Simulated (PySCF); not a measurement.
**NMR shielding calculation, with input and output: C5H9GeNO**

System: C5H9GeNO.
Method: GIAO PBE0/pcSseg-1 NMR shielding, non-relativistic, gas phase (PySCF 2.14.0).

The geometry comes from this level: GFN2-xTB. Figures and captions count atoms from 1; the log counts them from 0 in places.

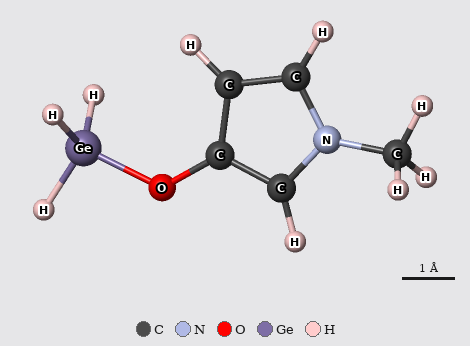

**Figure 1.** The structure as given in the input (ball-and-stick view, seen at a tilt). Sticks mark near contacts.

Input file:
```
{"job": {"xc": "PBE0", "basis": "pcSseg-1", "kind": "nmr", "pop": false}, "charge": 0, "multiplicity": 1}
C     -2.985559    -0.324128    -0.003875
N     -1.580067    -0.040098    -0.043503
C     -1.014311     1.185118    -0.143337
C      0.349397     1.043803    -0.154621
C      0.616718    -0.336186    -0.057499
O      1.829086    -0.959805    -0.030989
Ge     3.394195    -0.186788    -0.086833
C     -0.593246    -0.981223     0.009706
H     -3.279460    -0.940723    -0.857073
H     -3.244998    -0.858320     0.913348
H     -3.543948     0.609867    -0.037025
H     -1.613800     2.072818    -0.199601
H      1.087852     1.821868    -0.224087
H      3.551651     0.581517    -1.369550
H      3.560869     0.737588     1.087287
H      4.270813    -1.386901    -0.014371
H     -0.812191    -2.026377     0.090696
```

The first line tells a small driver script what to run in PySCF; the rest is the geometry in Å.

Command:
```bash
OMP_NUM_THREADS=1 python <driver script> task.json out
```

What the program printed:
```
coarse grid: 65864 points
cycle   1  E = -2401.8779838344  dE =  8.400e-01  |g| = 1.085e+00  |ddm| = 3.972e+00
cycle   2  E = -2401.6873723557  dE =  1.906e-01  |g| = 1.451e+00  |ddm| = 1.823e+00
cycle   3  E = -2401.9938045570  dE = -3.064e-01  |g| = 3.000e-01  |ddm| = 1.390e+00
cycle   4  E = -2402.0103521562  dE = -1.655e-02  |g| = 7.677e-02  |ddm| = 2.879e-01
cycle   5  E = -2402.0112743471  dE = -9.222e-04  |g| = 2.108e-02  |ddm| = 7.825e-02
cycle   6  E = -2402.0113628260  dE = -8.848e-05  |g| = 8.157e-03  |ddm| = 2.220e-02
cycle   7  E = -2402.0113760503  dE = -1.322e-05  |g| = 1.376e-03  |ddm| = 7.005e-03
cycle   8  E = -2402.0113764792  dE = -4.289e-07  |g| = 4.435e-04  |ddm| = 1.520e-03
final grid: 139632 points
cycle   9  E = -2402.0113616561  dE =  2.354e-08  |g| = 6.734e-04  |ddm| = 2.041e-03
cycle  10  E = -2402.0113614729  dE =  1.832e-07  |g| = 1.101e-03  |ddm| = 1.567e-03
cycle  11  E = -2402.0113617626  dE = -2.897e-07  |g| = 1.130e-04  |ddm| = 9.977e-04
cycle  12  E = -2402.0113617653  dE = -2.698e-09  |g| = 1.340e-05  |ddm| = 8.477e-05
cycle  13  E = -2402.0113617653  dE = -3.274e-11  |g| = 5.713e-06  |ddm| = 1.838e-05
```

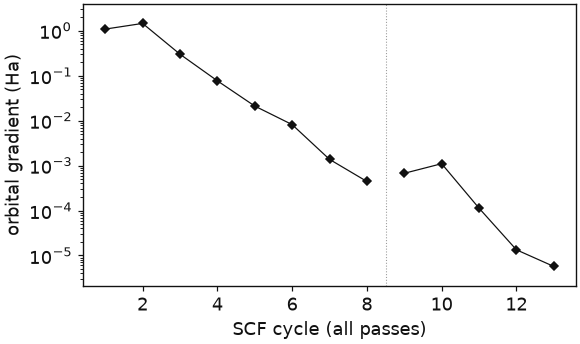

**Figure 2.** Convergence of the self-consistent field: orbital gradient against the SCF cycle. The dotted line marks the change from a coarse to the final integration grid. The first 8 cycles use a coarse grid, the final grid takes over at cycle 9, and the field converges after 13 cycles in all.

```
converged SCF energy = -2402.0113617653

GIAO shielding tensors (ppm)
atom      isotropic    diamagn.    paramagn.     s11        s22        s33       span
  0 C      149.277     240.716     -91.439    126.766    131.840    189.225     62.459
  1 N      105.316     335.498    -230.182      4.575    123.009    188.363    183.789
  2 C       66.357     254.767    -188.410      0.031     71.829    127.209    127.178
  3 C       87.480     260.095    -172.615     23.943     80.602    157.895    133.953
  4 C       31.545     254.756    -223.211    -23.199     23.135     94.701    117.900
  5 O      283.722     404.686    -120.965    191.540    313.188    346.437    154.897
  6 Ge    1420.145    2755.600   -1335.455   1302.667   1318.873   1638.896    336.229
  7 C       77.274     253.745    -176.471     21.028     79.850    130.945    109.917
  8 H       27.902      27.174       0.728     23.168     25.808     34.729     11.561
  9 H       27.910      27.381       0.529     23.112     25.947     34.672     11.560
 10 H       28.366      27.576       0.790     23.627     27.394     34.078     10.451
 11 H       25.582      32.977      -7.395     22.292     26.750     27.705      5.414
 12 H       26.055      34.363      -8.308     22.615     26.688     28.861      6.246
 13 H       26.610      28.639      -2.030     20.238     22.436     37.156     16.918
 14 H       26.623      28.725      -2.103     20.270     22.450     37.147     16.877
 15 H       26.942      28.380      -1.438     19.546     22.793     38.485     18.940
 16 H       25.379      33.820      -8.441     21.689     26.380     28.068      6.379
```

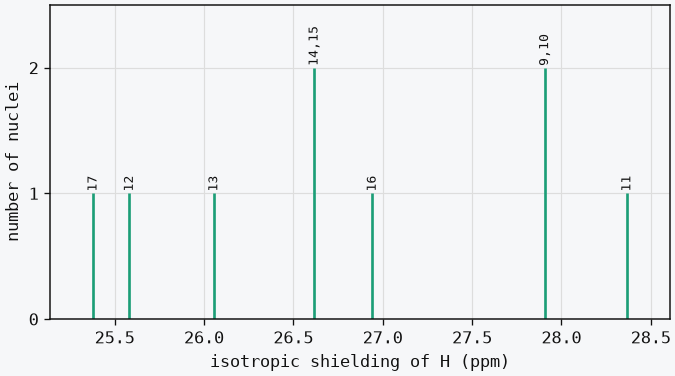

**Figure 3.** Isotropic shieldings of the hydrogen nuclei in this fixed geometry, labelled by atom number; shielding grows to the right, so chemical shift grows to the left. The least shielded is H17 (25.4 ppm), the most shielded H11 (28.4 ppm).

Summary:

```csv
quantity,value
outcome,converged
total energy,−2402.011362 hartree
HOMO,−5.58 eV
LUMO,0.65 eV
dipole moment,1.71 D
"isotropic shielding, C",31.5 to 149.3 ppm
"isotropic shielding, N",105.3 ppm
"isotropic shielding, O",283.7 ppm
"isotropic shielding, Ge",1420.1 ppm
"isotropic shielding, H",25.4 to 28.4 ppm
hardware,"1 CPU thread, shared host"
wall time,27 s
peak memory,0.97 GiB
```

Remarks:

Spin–orbit coupling is left out, which matters for the heavy atoms.

Hardware used: one thread of Intel Xeon Platinum 8581C. The machine was shared with other jobs.
